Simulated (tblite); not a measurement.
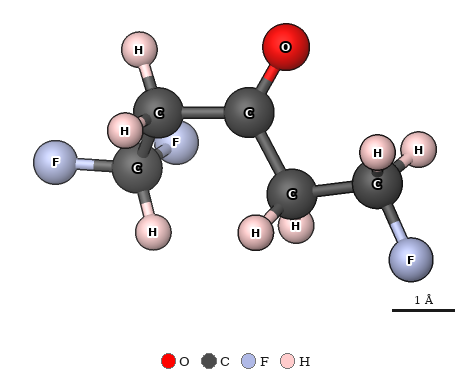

Figure 1. The structure as given in the input (ball-and-stick view, seen at a tilt). Bond lengths as drawn: C–C 1.50 to 1.51 Å, C–F 1.36 to 1.37 Å, C–H 1.09 to 1.11 Å and C–O 1.23 Å.

Geometry relaxation of C5H7F3O

- system: C5H7F3O, SMILES O=C(CCF)CC(F)F
- method: GFN2-xTB geometry optimisation, gas phase (tblite 0.8.0)

### Log
```
step      E/eV     max force
  0    -885.10027    2.522
  1    -885.11334    3.059
  2    -885.16217    0.429
  3    -885.16587    0.219
  4    -885.17386    0.345
  5    -885.17629    0.196
  6    -885.17751    0.089
  7    -885.17823    0.102
  8    -885.17922    0.162
  9    -885.17996    0.119
 10    -885.18044    0.058
 11    -885.18072    0.060
 12    -885.18098    0.086
 13    -885.18122    0.070
 14    -885.18139    0.039
 15    -885.18139    0.039
 16    -885.18147    0.037
 17    -885.18159    0.041
 18    -885.18164    0.032
 19    -885.18174    0.054
 20    -885.18189    0.065
 21    -885.18200    0.043
 22    -885.18208    0.030
 23    -885.18217    0.044
 24    -885.18229    0.067
 25    -885.18243    0.060
 26    -885.18256    0.033
 27    -885.18265    0.029
 28    -885.18274    0.050
 29    -885.18286    0.067
 30    -885.18300    0.058
 31    -885.18312    0.026
 32    -885.18321    0.025
 33    -885.18330    0.045
 34    -885.18341    0.058
 35    -885.18359    0.058
 36    -885.18385    0.046
 37    -885.18420    0.053
 38    -885.18464    0.074
 39    -885.18514    0.087
 40    -885.18565    0.071
 41    -885.18618    0.060
 42    -885.18677    0.060
 43    -885.18747    0.088
 44    -885.18822    0.093
 45    -885.18894    0.073
 46    -885.18958    0.063
 47    -885.18958    0.160
 48    -885.19039    0.109
 49    -885.19066    0.062
 50    -885.19098    0.017
 51    -885.19105    0.017
 52    -885.19110    0.017
 53    -885.19114    0.016
 54    -885.19119    0.018
 55    -885.19124    0.020
 56    -885.19129    0.019
 57    -885.19134    0.020
 58    -885.19140    0.020
 59    -885.19144    0.014
 60    -885.19148    0.015
 61    -885.19151    0.017
 62    -885.19156    0.027
 63    -885.19163    0.032
 64    -885.19171    0.026
 65    -885.19179    0.020
 66    -885.19187    0.030
 67    -885.19194    0.035
 68    -885.19203    0.035
 69    -885.19210    0.028
 70    -885.19217    0.024
 71    -885.19224    0.021
 72    -885.19230    0.022
 73    -885.19236    0.027
 74    -885.19241    0.017
 75    -885.19245    0.015
 76    -885.19248    0.041
 77    -885.19251    0.012
 78    -885.19253    0.011
 79    -885.19254    0.006
 80    -885.19254    0.005
 81    -885.19255    0.010
 82    -885.19255    0.005
 83    -885.19255    0.005
 84    -885.19256    0.006
 85    -885.19256    0.006
 86    -885.19257    0.006
 87    -885.19257    0.007
 88    -885.19258    0.008
 89    -885.19259    0.006
 90    -885.19259    0.006
 91    -885.19260    0.006
 92    -885.19260    0.004
```

### Trajectory as extended XYZ (Å, eV, eV/Å), 12 frames, from step=0 to step=92
```
16
Properties=species:S:1:pos:R:3:forces:R:3 step=0 energy=-885.10027
O    -0.2247    1.5893    1.2065    0.2440  -1.3620  -1.4870
C    -0.0355    0.7662    0.3105   -0.5800   1.4190   2.0020
C    -0.8685   -0.4880    0.2031   -0.0710   0.4740  -0.6570
C    -2.0639   -0.4387    1.1320    0.1920  -0.2080   0.8650
F    -2.8069   -1.5696    0.9376   -0.2130  -0.1230  -0.0090
C     1.0238    1.0056   -0.7293    0.0140   0.5790   0.0500
C     1.9221   -0.1879   -0.9207    0.4450   0.1200   0.0780
F     2.8912    0.1154   -1.8190   -0.0610  -0.2040   0.0240
F     2.5622   -0.4879    0.2438   -0.1210  -0.0080  -0.2560
H    -0.2696   -1.3645    0.4279    0.1350  -0.1400   0.0620
H    -1.2386   -0.5753   -0.8330    0.1580  -0.0740   0.2200
H    -2.7074    0.4185    0.9578   -0.1080   0.1660  -0.1720
H    -1.7573   -0.4364    2.1997   -0.0570  -0.0030  -0.4400
H     1.6384    1.8621   -0.4121   -0.1010  -0.1700   0.0030
H     0.5380    1.2907   -1.6650    0.0630  -0.1820  -0.1030
H     1.3892   -1.0810   -1.2513    0.0610  -0.2850  -0.1790
16
Properties=species:S:1:pos:R:3:forces:R:3 step=8 energy=-885.17922
O    -0.2416    1.5896    1.2220    0.0250  -0.0800  -0.1390
C    -0.0543    0.7928    0.3419    0.0170   0.0770   0.0900
C    -0.8746   -0.4681    0.1949    0.0250  -0.0090   0.0210
C    -2.0685   -0.4481    1.1436   -0.0280   0.0150  -0.0400
F    -2.8286   -1.5729    0.9513    0.0010  -0.0120   0.0000
C     1.0212    1.0191   -0.7182   -0.0350  -0.0250   0.0320
C     1.9279   -0.1866   -0.9236   -0.0170   0.0030   0.0160
F     2.8937    0.0963   -1.8277    0.0060   0.0480  -0.0020
F     2.5624   -0.4969    0.2303    0.0310  -0.0480   0.0060
H    -0.2552   -1.3394    0.4268    0.0310   0.0480   0.0110
H    -1.2231   -0.5754   -0.8336   -0.0050   0.0170  -0.0410
H    -2.7111    0.4152    0.9469   -0.0180  -0.0050   0.0200
H    -1.7484   -0.4441    2.1879    0.0050   0.0050   0.0250
H     1.6357    1.8683   -0.4076   -0.0070  -0.0160  -0.0090
H     0.5461    1.2615   -1.6713   -0.0100  -0.0130   0.0140
H     1.4110   -1.0928   -1.2752   -0.0210  -0.0040  -0.0030
16
Properties=species:S:1:pos:R:3:forces:R:3 step=16 energy=-885.18147
O    -0.2443    1.5975    1.2173   -0.0040   0.0000  -0.0100
C    -0.0552    0.7956    0.3447   -0.0170   0.0330   0.0030
C    -0.8754   -0.4641    0.1947    0.0040   0.0080   0.0120
C    -2.0717   -0.4487    1.1416    0.0040   0.0040   0.0000
F    -2.8296   -1.5758    0.9520    0.0190  -0.0010  -0.0080
C     1.0202    1.0133   -0.7128    0.0070  -0.0060   0.0030
C     1.9284   -0.1899   -0.9222    0.0080  -0.0090  -0.0040
F     2.8913    0.1086   -1.8253    0.0020   0.0070  -0.0070
F     2.5693   -0.5143    0.2247   -0.0060  -0.0070   0.0040
H    -0.2433   -1.3245    0.4308   -0.0160  -0.0110   0.0020
H    -1.2176   -0.5700   -0.8377    0.0030  -0.0020   0.0200
H    -2.7186    0.4127    0.9498   -0.0020  -0.0080  -0.0050
H    -1.7487   -0.4432    2.1862   -0.0090  -0.0020   0.0000
H     1.6342    1.8647   -0.4087    0.0060  -0.0020  -0.0040
H     0.5425    1.2500   -1.6663    0.0010  -0.0030   0.0120
H     1.4109   -1.0934   -1.2802    0.0000  -0.0010  -0.0190
16
Properties=species:S:1:pos:R:3:forces:R:3 step=25 energy=-885.18243
O    -0.2525    1.6141    1.2070   -0.0110   0.0320   0.0380
C    -0.0549    0.8016    0.3473    0.0160  -0.0260  -0.0520
C    -0.8726   -0.4607    0.2038    0.0220   0.0120   0.0050
C    -2.0727   -0.4486    1.1444   -0.0040  -0.0020  -0.0160
F    -2.8159   -1.5837    0.9449   -0.0210  -0.0070   0.0170
C     1.0240    1.0113   -0.7100   -0.0210   0.0010   0.0110
C     1.9286   -0.1930   -0.9270   -0.0050   0.0030   0.0020
F     2.8946    0.1151   -1.8234    0.0170  -0.0010  -0.0140
F     2.5644   -0.5295    0.2187    0.0020  -0.0140   0.0130
H    -0.2466   -1.3257    0.4405    0.0090   0.0230  -0.0030
H    -1.2160   -0.5666   -0.8278    0.0100  -0.0090  -0.0030
H    -2.7257    0.4066    0.9466   -0.0060  -0.0060  -0.0040
H    -1.7598   -0.4411    2.1914    0.0030  -0.0030   0.0130
H     1.6432    1.8608   -0.4098   -0.0080  -0.0100   0.0040
H     0.5419    1.2501   -1.6608    0.0080   0.0070   0.0010
H     1.4124   -1.0921   -1.2973   -0.0110  -0.0030  -0.0130
16
Properties=species:S:1:pos:R:3:forces:R:3 step=33 energy=-885.18330
O    -0.2615    1.6348    1.1958   -0.0080   0.0030   0.0130
C    -0.0578    0.8109    0.3481    0.0080  -0.0200  -0.0400
C    -0.8696   -0.4556    0.2129    0.0170  -0.0050  -0.0020
C    -2.0761   -0.4517    1.1466    0.0040   0.0020  -0.0140
F    -2.8106   -1.5934    0.9500    0.0070  -0.0080  -0.0040
C     1.0266    1.0096   -0.7068   -0.0090   0.0100   0.0070
C     1.9265   -0.1974   -0.9341   -0.0130   0.0060   0.0010
F     2.9010    0.1189   -1.8191    0.0020   0.0060  -0.0020
F     2.5533   -0.5561    0.2101   -0.0140  -0.0060   0.0080
H    -0.2332   -1.3112    0.4543    0.0000  -0.0040   0.0160
H    -1.2043   -0.5705   -0.8207   -0.0080  -0.0090   0.0000
H    -2.7369    0.3951    0.9396    0.0060   0.0080   0.0050
H    -1.7714   -0.4388    2.1963    0.0110   0.0140   0.0000
H     1.6500    1.8543   -0.4033    0.0070   0.0000   0.0070
H     0.5474    1.2572   -1.6571    0.0050   0.0070   0.0040
H     1.4090   -1.0875   -1.3242   -0.0150  -0.0040   0.0020
16
Properties=species:S:1:pos:R:3:forces:R:3 step=41 energy=-885.18618
O    -0.3030    1.6707    1.1606    0.0130   0.0050  -0.0360
C    -0.0690    0.8316    0.3347   -0.0440  -0.0060   0.0040
C    -0.8494   -0.4552    0.2270   -0.0170  -0.0350   0.0230
C    -2.0682   -0.4541    1.1436   -0.0110   0.0020   0.0200
F    -2.7709   -1.6193    0.9657    0.0060   0.0090   0.0130
C     1.0339    1.0203   -0.6996   -0.0120   0.0160   0.0150
C     1.8983   -0.2065   -0.9534   -0.0170   0.0160  -0.0090
F     2.9069    0.1253   -1.7941    0.0200  -0.0500   0.0270
F     2.4753   -0.6415    0.1922   -0.0050   0.0210  -0.0390
H    -0.1911   -1.2769    0.5203    0.0060  -0.0470  -0.0240
H    -1.1701   -0.6274   -0.8032    0.0400   0.0210   0.0000
H    -2.7485    0.3708    0.9129    0.0120   0.0060  -0.0280
H    -1.7751   -0.4059    2.1955   -0.0020  -0.0040   0.0120
H     1.6790    1.8353   -0.3626    0.0170   0.0160  -0.0080
H     0.5787    1.3117   -1.6498   -0.0060   0.0150   0.0260
H     1.3655   -1.0605   -1.4012    0.0000   0.0150   0.0050
16
Properties=species:S:1:pos:R:3:forces:R:3 step=50 energy=-885.19098
O    -0.3736    1.7264    1.0911   -0.0060  -0.0060  -0.0140
C    -0.0830    0.8529    0.3206   -0.0130   0.0010   0.0020
C    -0.8141   -0.4661    0.2578    0.0010  -0.0050   0.0030
C    -2.0549   -0.4612    1.1449    0.0020   0.0030   0.0040
F    -2.7216   -1.6517    1.0035    0.0020   0.0040   0.0010
C     1.0457    1.0386   -0.6880   -0.0060  -0.0010   0.0150
C     1.8578   -0.2130   -0.9854    0.0010   0.0040   0.0030
F     2.9254    0.1049   -1.7541   -0.0070  -0.0030  -0.0150
F     2.3580   -0.7467    0.1553   -0.0020   0.0000  -0.0020
H    -0.1400   -1.2582    0.5947    0.0140  -0.0070  -0.0020
H    -1.1009   -0.6876   -0.7728   -0.0080   0.0130  -0.0070
H    -2.7496    0.3343    0.8596    0.0050   0.0000  -0.0140
H    -1.7903   -0.3595    2.2006    0.0040   0.0060   0.0070
H     1.7194    1.8114   -0.3085    0.0000  -0.0020   0.0060
H     0.6127    1.4017   -1.6239    0.0060  -0.0100   0.0100
H     1.3014   -1.0076   -1.5070    0.0070   0.0030   0.0010
16
Properties=species:S:1:pos:R:3:forces:R:3 step=58 energy=-885.19140
O    -0.3917    1.7335    1.0784    0.0050  -0.0020  -0.0180
C    -0.0877    0.8550    0.3185   -0.0070   0.0130   0.0130
C    -0.8087   -0.4688    0.2613   -0.0050   0.0010  -0.0010
C    -2.0509   -0.4616    1.1455   -0.0050  -0.0030  -0.0010
F    -2.7143   -1.6546    1.0120    0.0010  -0.0060   0.0090
C     1.0474    1.0389   -0.6819    0.0000   0.0050   0.0060
C     1.8524   -0.2146   -0.9885    0.0030   0.0010  -0.0020
F     2.9223    0.1039   -1.7537    0.0030  -0.0010  -0.0030
F     2.3466   -0.7625    0.1481    0.0080   0.0020  -0.0070
H    -0.1286   -1.2545    0.6005   -0.0050  -0.0120  -0.0010
H    -1.0956   -0.6923   -0.7687    0.0010  -0.0060  -0.0080
H    -2.7458    0.3288    0.8465   -0.0010   0.0030   0.0100
H    -1.7902   -0.3485    2.2014   -0.0050   0.0030  -0.0070
H     1.7234    1.8053   -0.2943    0.0090   0.0020   0.0050
H     0.6209    1.4107   -1.6171    0.0010   0.0060   0.0020
H     1.2928   -1.0002   -1.5196   -0.0030  -0.0060   0.0050
16
Properties=species:S:1:pos:R:3:forces:R:3 step=66 energy=-885.19187
O    -0.4108    1.7396    1.0623    0.0010  -0.0250  -0.0160
C    -0.0937    0.8551    0.3144    0.0000   0.0040   0.0100
C    -0.8102   -0.4720    0.2577   -0.0050   0.0060   0.0100
C    -2.0503   -0.4615    1.1452   -0.0050   0.0000   0.0050
F    -2.7109   -1.6577    1.0284    0.0000   0.0020  -0.0050
C     1.0521    1.0381   -0.6729    0.0040   0.0050  -0.0030
C     1.8530   -0.2153   -0.9890   -0.0020  -0.0030  -0.0060
F     2.9143    0.1056   -1.7657    0.0010  -0.0110   0.0070
F     2.3591   -0.7674    0.1404    0.0030   0.0190  -0.0090
H    -0.1300   -1.2585    0.5959   -0.0040   0.0060   0.0060
H    -1.0963   -0.6976   -0.7730   -0.0060   0.0100   0.0150
H    -2.7472    0.3260    0.8428   -0.0080  -0.0120  -0.0020
H    -1.7868   -0.3361    2.1990    0.0060  -0.0010  -0.0060
H     1.7299    1.7977   -0.2751    0.0060   0.0030   0.0100
H     0.6332    1.4220   -1.6068    0.0080   0.0050  -0.0070
H     1.2869   -0.9995   -1.5150    0.0000  -0.0070  -0.0070
16
Properties=species:S:1:pos:R:3:forces:R:3 step=75 energy=-885.19245
O    -0.4504    1.7606    1.0215    0.0100  -0.0040  -0.0100
C    -0.1056    0.8629    0.3022    0.0040  -0.0060  -0.0060
C    -0.8066   -0.4728    0.2645   -0.0050   0.0030   0.0030
C    -2.0502   -0.4638    1.1471   -0.0030   0.0000   0.0070
F    -2.6888   -1.6740    1.0557    0.0060  -0.0050  -0.0010
C     1.0627    1.0403   -0.6609    0.0040   0.0020   0.0010
C     1.8445   -0.2185   -1.0020   -0.0030  -0.0030   0.0030
F     2.9094    0.1002   -1.7750   -0.0080   0.0040   0.0020
F     2.3469   -0.7956    0.1163   -0.0010   0.0030   0.0060
H    -0.1199   -1.2463    0.6190    0.0000   0.0030  -0.0100
H    -1.0880   -0.7164   -0.7629    0.0050   0.0000   0.0000
H    -2.7623    0.3023    0.8265    0.0030   0.0010  -0.0040
H    -1.7889   -0.3102    2.1974   -0.0090  -0.0010   0.0100
H     1.7501    1.7729   -0.2299    0.0050   0.0070   0.0070
H     0.6718    1.4629   -1.5904   -0.0030   0.0010  -0.0030
H     1.2678   -0.9862   -1.5406   -0.0070  -0.0040  -0.0020
16
Properties=species:S:1:pos:R:3:forces:R:3 step=83 energy=-885.19255
O    -0.4610    1.7684    1.0069    0.0010   0.0010   0.0010
C    -0.1083    0.8655    0.2978   -0.0020   0.0000   0.0000
C    -0.8047   -0.4725    0.2673   -0.0010   0.0010   0.0010
C    -2.0495   -0.4648    1.1485   -0.0010  -0.0020  -0.0010
F    -2.6793   -1.6802    1.0640    0.0000  -0.0040  -0.0010
C     1.0663    1.0412   -0.6573   -0.0010   0.0000   0.0020
C     1.8405   -0.2198   -1.0057   -0.0010   0.0000   0.0010
F     2.9067    0.0988   -1.7771    0.0000  -0.0020  -0.0020
F     2.3404   -0.8052    0.1094    0.0000  -0.0010   0.0030
H    -0.1152   -1.2423    0.6241    0.0010   0.0010  -0.0010
H    -1.0845   -0.7221   -0.7592    0.0010   0.0020   0.0010
H    -2.7655    0.2942    0.8198    0.0000   0.0000   0.0000
H    -1.7937   -0.3022    2.1990    0.0020   0.0010  -0.0010
H     1.7565    1.7649   -0.2153    0.0040   0.0030  -0.0010
H     0.6839    1.4758   -1.5848   -0.0010   0.0020  -0.0020
H     1.2598   -0.9815   -1.5488   -0.0020  -0.0010   0.0010
16
Properties=species:S:1:pos:R:3:forces:R:3 step=92 energy=-885.19260
O    -0.4569    1.7676    1.0121    0.0030   0.0000  -0.0020
C    -0.1071    0.8667    0.2992   -0.0020  -0.0010   0.0010
C    -0.8057   -0.4702    0.2649    0.0000   0.0000   0.0000
C    -2.0494   -0.4660    1.1477    0.0020   0.0020  -0.0030
F    -2.6773   -1.6823    1.0609    0.0010   0.0010   0.0010
C     1.0665    1.0421   -0.6577   -0.0010  -0.0030   0.0030
C     1.8403   -0.2203   -1.0025    0.0000  -0.0010   0.0000
F     2.9027    0.0936   -1.7808   -0.0010   0.0010   0.0000
F     2.3455   -0.7989    0.1139   -0.0020   0.0000  -0.0010
H    -0.1165   -1.2420    0.6179    0.0000   0.0000  -0.0010
H    -1.0875   -0.7153   -0.7622    0.0030   0.0010   0.0010
H    -2.7666    0.2927    0.8208   -0.0030   0.0000   0.0020
H    -1.7927   -0.3050    2.1982    0.0010  -0.0010  -0.0030
H     1.7571    1.7674   -0.2191    0.0000   0.0020   0.0020
H     0.6829    1.4734   -1.5864   -0.0020  -0.0010   0.0000
H     1.2571   -0.9852   -1.5383    0.0000  -0.0010   0.0010
```

This output came from the following input.

### Input file
```
{"job": {"xc": "GFN2-xTB", "basis": "xTB", "kind": "relax"}, "charge": 0, "multiplicity": 1}
O     -0.224700     1.589300     1.206500
C     -0.035500     0.766200     0.310500
C     -0.868500    -0.488000     0.203100
C     -2.063900    -0.438700     1.132000
F     -2.806900    -1.569600     0.937600
C      1.023800     1.005600    -0.729300
C      1.922100    -0.187900    -0.920700
F      2.891200     0.115400    -1.819000
F      2.562200    -0.487900     0.243800
H     -0.269600    -1.364500     0.427900
H     -1.238600    -0.575300    -0.833000
H     -2.707400     0.418500     0.957800
H     -1.757300    -0.436400     2.199700
H      1.638400     1.862100    -0.412100
H      0.538000     1.290700    -1.665000
H      1.389200    -1.081000    -1.251300
```

The first line tells a small driver script what to run in tblite; the rest is the geometry in Å.

Run as:
```bash
OMP_NUM_THREADS=1 python <driver script> task.json out
```

### Results in brief

```csv
quantity,value
outcome,converged
total energy,−885.1926 eV
hardware,"1 CPU thread, shared host"
peak memory,0.19 GiB
```

The GFN2-xTB geometry optimisation behind this (16 atoms in its input) took 0.37 s of wall time on one thread of Intel Xeon 6975P-C. The machine was shared, so the time is rough.
